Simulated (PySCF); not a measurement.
# [F2Cu(mu-F)2CrF2O]-: magnetic exchange

Aim: compute the magnetic exchange of [F2Cu(mu-F)2CrF2O]-.

Programs: PySCF 2.14.0, with routines of our own; each step states its level. All values are computed. Atoms count from 0.

## 1. The system as given

9 atoms, charge -1, high-spin multiplicity 3; geometry from: idealised, bond lengths from ionic radii.

The system (edge-sharing dimer): [F2Cu(mu-F)2CrF2O]-. The metals (Cu(II), Cr(V)) are 2.89 Å apart; the bridge angle is 97°; the spin sites are atom 0 (1 unpaired) and atom 1 (1 unpaired).

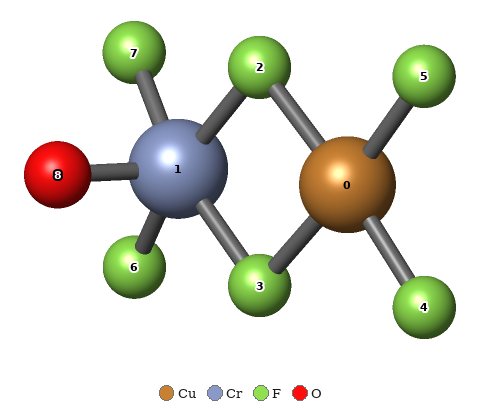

The starting geometry (copper orange, chromium light blue, fluorine green, oxygen red); sticks join atoms by distance alone.

## 2. Magnetic exchange: PBE0/def2-SVP

The job: settings as JSON, then the geometry in Å.

```
{"job": {"kind": "bs", "xc": "PBE0", "basis": "def2-SVP", "grid": 1}, "charge": -1, "high_spin_multiplicity": 3, "spin_sites": [[[0], 1], [[1], 1]]}
Cu    -1.640200     0.000000     0.075500
Cr     1.249900     0.000000     0.075500
F     -0.140300     1.272900     0.075500
F     -0.140300    -1.272900     0.075500
F     -2.950000    -1.348600     0.075500
F     -2.950000     1.348600     0.075500
F      2.466500    -1.252700     0.512000
F      2.466500     1.252700     0.512000
O      1.637900    -0.000000    -1.476800
```

With the program's defaults for keys left out, this is: PBE0/def2-SVP high-spin and broken-symmetry single points, gas phase.

On the command line:

```sh
$ OMP_NUM_THREADS=1 python exch_run.py task.json out
```

One launch serves the whole session: the jobs run in the order shown.

What it wrote:

```text
high-spin state, multiplicity 3
final grid: 51872 points
cycle   1  E = -3355.3341656690  dE =  6.470e-01  |g| = 2.487e+00  |ddm| = 2.716e+00
cycle   2  E = -3344.9482974859  dE =  1.039e+01  |g| = 3.917e+00  |ddm| = 6.815e+00
cycle   3  E = -3318.8619979861  dE =  2.609e+01  |g| = 6.019e+00  |ddm| = 7.593e+00
cycle   4  E = -3355.9367337675  dE = -3.707e+01  |g| = 1.813e+00  |ddm| = 4.534e+00
cycle   5  E = -3353.4972967739  dE =  2.439e+00  |g| = 3.232e+00  |ddm| = 2.492e+00
cycle   6  E = -3357.0714447226  dE = -3.574e+00  |g| = 8.687e-01  |ddm| = 1.546e+00
cycle   7  E = -3356.6994996232  dE =  3.719e-01  |g| = 1.507e+00  |ddm| = 1.369e+00
cycle   8  E = -3357.1771890474  dE = -4.777e-01  |g| = 7.416e-01  |ddm| = 1.289e+00
cycle   9  E = -3357.3635984520  dE = -1.864e-01  |g| = 5.005e-01  |ddm| = 1.264e+00
cycle  10  E = -3357.4402763395  dE = -7.668e-02  |g| = 2.293e-01  |ddm| = 2.285e-01
cycle  11  E = -3357.4546241334  dE = -1.435e-02  |g| = 1.727e-01  |ddm| = 1.397e-01
cycle  12  E = -3357.4651982101  dE = -1.057e-02  |g| = 9.527e-02  |ddm| = 1.069e-01
cycle  13  E = -3357.4703845993  dE = -5.186e-03  |g| = 3.062e-02  |ddm| = 1.232e-01
cycle  14  E = -3357.4709876473  dE = -6.030e-04  |g| = 1.358e-02  |ddm| = 5.072e-02
cycle  15  E = -3357.4711151229  dE = -1.275e-04  |g| = 1.345e-02  |ddm| = 1.985e-02
cycle  16  E = -3357.4712475359  dE = -1.324e-04  |g| = 1.079e-02  |ddm| = 1.730e-02
cycle  17  E = -3357.4714038952  dE = -1.564e-04  |g| = 6.775e-03  |ddm| = 2.347e-02
cycle  18  E = -3357.4716022263  dE = -1.983e-04  |g| = 5.200e-03  |ddm| = 5.404e-02
cycle  19  E = -3357.4716299462  dE = -2.772e-05  |g| = 4.236e-03  |ddm| = 1.956e-02
cycle  20  E = -3357.4716396917  dE = -9.745e-06  |g| = 1.370e-03  |ddm| = 1.105e-02
cycle  21  E = -3357.4716376711  dE =  2.021e-06  |g| = 3.133e-03  |ddm| = 7.054e-03
cycle  22  E = -3357.4716410768  dE = -3.406e-06  |g| = 9.690e-04  |ddm| = 2.889e-03
cycle  23  E = -3357.4716413695  dE = -2.927e-07  |g| = 5.610e-04  |ddm| = 7.890e-04
cycle  24  E = -3357.4716417341  dE = -3.646e-07  |g| = 3.067e-04  |ddm| = 2.049e-03
cycle  25  E = -3357.4716417900  dE = -5.591e-08  |g| = 1.304e-04  |ddm| = 1.014e-03
cycle  26  E = -3357.4716418064  dE = -1.646e-08  |g| = 6.941e-05  |ddm| = 3.175e-04
cycle  27  E = -3357.4716418111  dE = -4.664e-09  |g| = 4.181e-05  |ddm| = 1.306e-04
converged SCF energy = -3357.4716418111

broken-symmetry state, M_S = 0, start: spins of the second site flipped
final grid: 51872 points
cycle   1  E = -3357.4212654438  dE =  4.085e-02  |g| = 3.758e-01  |ddm| = 2.097e-01
cycle   2  E = -3356.6699537756  dE =  7.513e-01  |g| = 1.316e+00  |ddm| = 9.161e-01
cycle   3  E = -3357.4460471126  dE = -7.761e-01  |g| = 2.594e-01  |ddm| = 8.669e-01
cycle   4  E = -3357.4525008869  dE = -6.454e-03  |g| = 2.165e-01  |ddm| = 1.129e-01
cycle   5  E = -3357.4661655118  dE = -1.366e-02  |g| = 9.849e-02  |ddm| = 1.107e-01
cycle   6  E = -3357.4695648725  dE = -3.399e-03  |g| = 3.889e-02  |ddm| = 5.981e-02
cycle   7  E = -3357.4704448092  dE = -8.799e-04  |g| = 1.510e-02  |ddm| = 4.768e-02
cycle   8  E = -3357.4706757759  dE = -2.310e-04  |g| = 1.022e-02  |ddm| = 2.452e-02
cycle   9  E = -3357.4708783582  dE = -2.026e-04  |g| = 9.605e-03  |ddm| = 2.984e-02
cycle  10  E = -3357.4710924877  dE = -2.141e-04  |g| = 9.627e-03  |ddm| = 4.649e-02
cycle  11  E = -3357.4711832014  dE = -9.071e-05  |g| = 7.712e-03  |ddm| = 3.824e-02
cycle  12  E = -3357.4712032706  dE = -2.007e-05  |g| = 4.072e-03  |ddm| = 9.564e-03
cycle  13  E = -3357.4712093954  dE = -6.125e-06  |g| = 1.165e-03  |ddm| = 3.061e-03
cycle  14  E = -3357.4712089724  dE =  4.230e-07  |g| = 1.625e-03  |ddm| = 1.976e-03
cycle  15  E = -3357.4712100056  dE = -1.033e-06  |g| = 2.706e-04  |ddm| = 1.110e-03
cycle  16  E = -3357.4712101117  dE = -1.061e-07  |g| = 2.719e-04  |ddm| = 1.160e-03
cycle  17  E = -3357.4712101533  dE = -4.156e-08  |g| = 1.467e-04  |ddm| = 4.337e-04
cycle  18  E = -3357.4712101680  dE = -1.470e-08  |g| = 4.982e-05  |ddm| = 3.049e-04
cycle  19  E = -3357.4712101710  dE = -3.030e-09  |g| = 2.901e-05  |ddm| = 1.727e-04
converged SCF energy = -3357.4712101710

<S^2> high spin = 2.2896, broken symmetry = 1.2893
E(HS) - E(BS) = -94.73 cm-1
J_noodleman = 94.73 cm-1
J_unprojected = 47.37 cm-1
J_yamaguchi = 94.70 cm-1
```

Wall time 76 s (1 thread of Arm Neoverse N1, shared host); peak memory 0.56 GiB.

The high-spin determinant is itself spin-contaminated (⟨S²⟩ 2.29 against 2.00), which the projection doesn't allow for.

J and the spin gap of this run are not to be taken as properties: the spin does not sit on the sites named.

Mulliken spin populations of the high-spin state:

```tsv
atom	value (e)
Cu0	0.63
Cr1	1.66
F2	0.03
F3	0.03
F4	0.16
F5	0.16
F6	0.04
F7	0.04
O8	-0.73
```

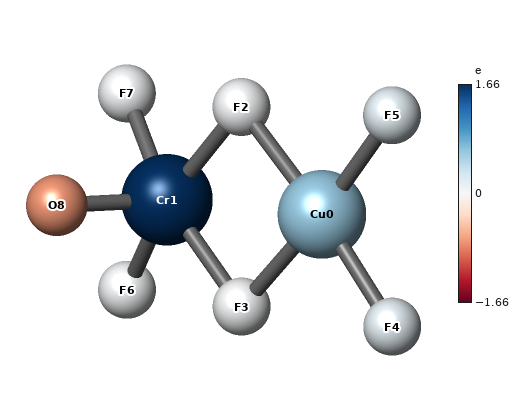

Mulliken spin populations of the high-spin state, as colours on the atoms.

Orbitals, density, ELF and potential are computed afterwards from the orbital file.

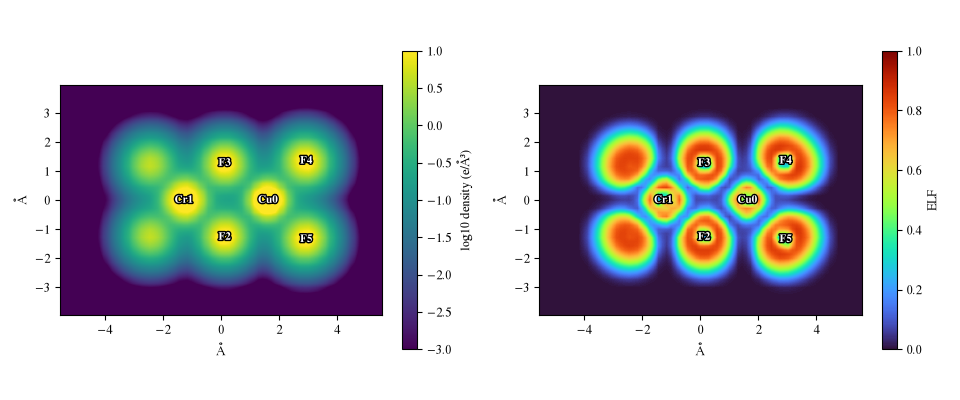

Density (left) and ELF (right) in a plane through or near 6 of the atoms.

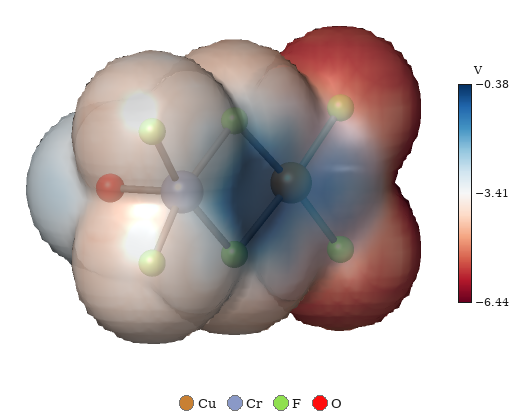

The potential that a unit positive charge feels on the 0.002 e/bohr³ surface, from -6.44 V near F5 to -0.38 V near Cr1.

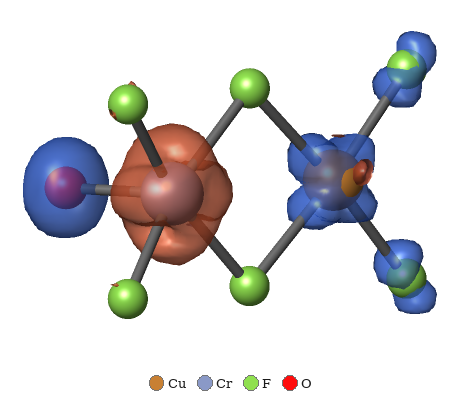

Spin density at ±0.2 e/Å³ (alpha excess blue, beta excess red).

## 3. Magnetic exchange: CASSCF and SC-NEVPT2/def2-SVP (2,2)

The job, as its differences from that of step 2:

```diff
@@ -1,2 +1,2 @@
-{"job": {"kind": "bs", "xc": "PBE0", "basis": "def2-SVP", "grid": 1}, "charge": -1, "high_spin_multiplicity": 3, "spin_sites": [[[0], 1], [[1], 1]]}
+{"job": {"kind": "cas", "xc": "PBE0", "basis": "def2-SVP", "grid": 1, "active": "magnetic", "zfs": false, "npt": 3}, "charge": -1, "high_spin_multiplicity": 3, "spin_sites": [[[0], 1], [[1], 1]]}
 Cu    -1.640200     0.000000     0.075500
```

Method: CASSCF and SC-NEVPT2/def2-SVP spin states, gas phase.

What it wrote:

```text
start orbitals: natural orbitals of the high-spin PBE0 determinant (converged)
active space: 2 electrons in 2 orbitals, 57 closed; orbitals optimised for multiplicities 3 1
macro   0  E = -3352.6688567308  dE =  0.000e+00  |g| = 1.137e+00
macro   1  E = -3352.7352486256  dE = -6.639e-02  |g| = 9.921e-01
macro   2  E = -3352.7737704567  dE = -3.852e-02  |g| = 8.067e-01
macro   3  E = -3352.8012941425  dE = -2.752e-02  |g| = 2.836e-01
macro   4  E = -3352.8056377349  dE = -4.344e-03  |g| = 1.097e-01
macro   5  E = -3352.8070020264  dE = -1.364e-03  |g| = 5.708e-02
macro   6  E = -3352.8080612448  dE = -1.059e-03  |g| = 5.291e-02
macro   7  E = -3352.8101376353  dE = -2.076e-03  |g| = 9.338e-02
macro   8  E = -3352.8119055727  dE = -1.768e-03  |g| = 1.136e-01
macro   9  E = -3352.8130486631  dE = -1.143e-03  |g| = 5.521e-02
macro  10  E = -3352.8134778887  dE = -4.292e-04  |g| = 1.754e-02
macro  11  E = -3352.8135274707  dE = -4.958e-05  |g| = 1.250e-02
macro  12  E = -3352.8135836957  dE = -5.623e-05  |g| = 1.074e-02
macro  13  E = -3352.8136535785  dE = -6.988e-05  |g| = 1.363e-02
macro  14  E = -3352.8137269914  dE = -7.341e-05  |g| = 1.683e-02
macro  15  E = -3352.8137745848  dE = -4.759e-05  |g| = 1.499e-02
macro  16  E = -3352.8138178026  dE = -4.322e-05  |g| = 1.385e-02
macro  17  E = -3352.8138376126  dE = -1.981e-05  |g| = 7.621e-03
macro  18  E = -3352.8138676322  dE = -3.002e-05  |g| = 1.015e-02
macro  19  E = -3352.8139222430  dE = -5.461e-05  |g| = 1.726e-02
macro  20  E = -3352.8139983379  dE = -7.609e-05  |g| = 1.859e-02
macro  21  E = -3352.8140689901  dE = -7.065e-05  |g| = 1.380e-02
macro  22  E = -3352.8141124894  dE = -4.350e-05  |g| = 7.164e-03
macro  23  E = -3352.8141295752  dE = -1.709e-05  |g| = 5.360e-03
macro  24  E = -3352.8141339717  dE = -4.396e-06  |g| = 3.743e-03
macro  25  E = -3352.8141370401  dE = -3.068e-06  |g| = 1.453e-03
macro  26  E = -3352.8141377258  dE = -6.857e-07  |g| = 6.611e-04
macro  27  E = -3352.8141377998  dE = -7.405e-08  |g| = 2.647e-04
CASSCF converged, mean energy = -3352.8141377998
2S+1 = 3  root 0  E(CAS) = -3352.81423397  E(NEVPT2) = -3354.95129413  occupations 1.000 1.000
2S+1 = 1  root 0  E(CAS) = -3352.81404163  E(NEVPT2) = -3354.95111656  occupations 1.000 1.000
```

Run time: 24 s. Hardware: 1 thread of Arm Neoverse N1, shared host; peak memory 0.52 GiB.

From this job:

```tsv
quantity	value
J (CASSCF)	21 cm⁻¹
J (NEVPT2)	19 cm⁻¹
low less high spin (NEVPT2)	0.1 kcal/mol
diradical index y0	1.00
```

[end of part 1 of 2]
